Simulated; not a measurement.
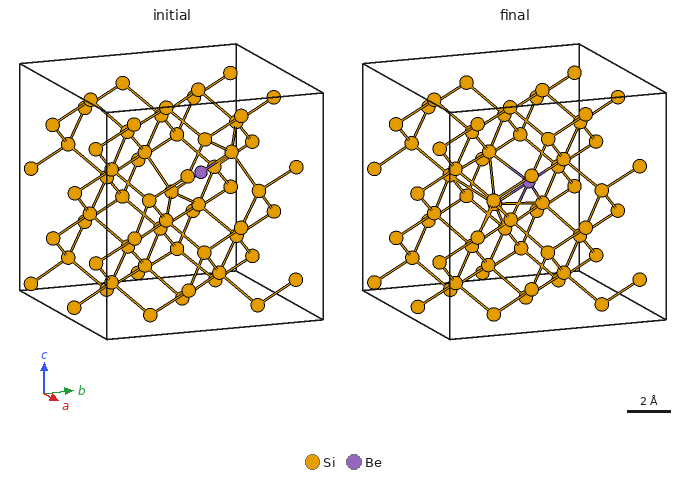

The structure of a defect cell of composition Si64Be before (left) and after (right) a relaxation, at one scale.

Style: ball-and-stick. Shown: the cell of the calculation (origin shifted), slightly off an axis.

Level of theory: DFT, PBEsol, PAW, plane waves. (plane-wave cutoff 420 eV; k-point mesh 1 × 1 × 1; mesh shifted by (0.25, 0.25, 0.25); no spin polarisation; atoms relaxed in a fixed cell; force threshold 0.03 eV/Å; at most 80 steps)

What changed between the two?

Answer. Over 9 geometry steps the energy falls by 3.030 eV per cell of the calculation. The largest force component goes from 2 to 0.0087 eV/Å. The atom that moves furthest is a Si atom (1.19 Å along [−1 −1 −1]). By element the largest moves are Si 1.19 Å, Be 0.95 Å. The cell stays as it was. Among the contacts that change: Si–Si 3.954 → 2.976 Å, Si–Si 3.919 → 2.977 Å, Si–Si 3.883 → 2.977 Å, Si–Si 3.345 → 2.573 Å. Bond angles that change, for instance: Si–Si–Be 94.5° → 61.3°, Si–Si–Be 91.5° → 61.3°, Si–Si–Si 92.5° → 63.3°.

Run time: the PBEsol relaxation behind this (65 atoms in its input) took 32 s (wall time) on one NVIDIA H100 GPU, with 2 threads of AMD EPYC 7R13. The host was shared, and the program was a development build.
